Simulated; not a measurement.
```yaml
crystal:
  periodic: [false, false, false]
  atoms:
    - {symbol: N, position_ang: [-0.503081, -0.575933, -0.602892]}
    - {symbol: Al, position_ang: [0.488772, 0.702919, 0.118551]}
    - {symbol: Te, position_ang: [0.660443, -1.585991, 0.962991]}
    - {symbol: H, position_ang: [-1.489530, -0.767361, -0.489380]}
    - {symbol: H, position_ang: [1.046399, 2.113807, 0.240745]}
basis:
  gaussian: {orbitals: def2-TZVPP}
hamiltonian: {xc: pbe0, dispersion: d4}
```

Geometry: moved along internal coordinates away from the minimum.

Work out the structure from the coordinates.

Formula AlH₂NTe. As SMILES it reads `[NH]1[AlH][Te]1`. Coordination, clear cases only: 1 N trigonal pyramidal.

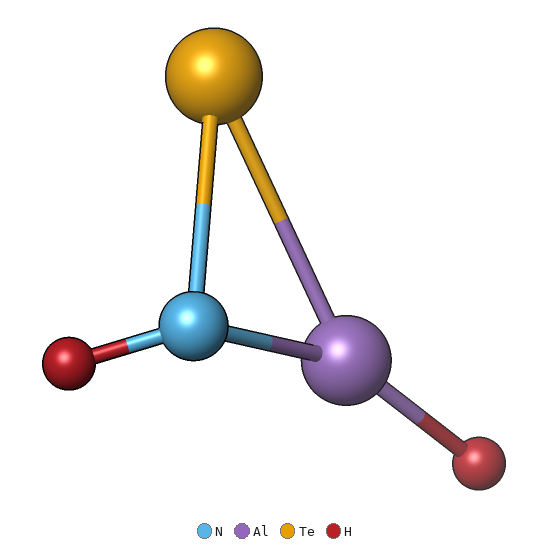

Figure made from data computed with an electronic-structure code.

The PBE0-D4/def2-TZVPP run behind this (5 atoms in its input) took 2 s of wall time on 2 threads (processor not recorded). The program was a development build.
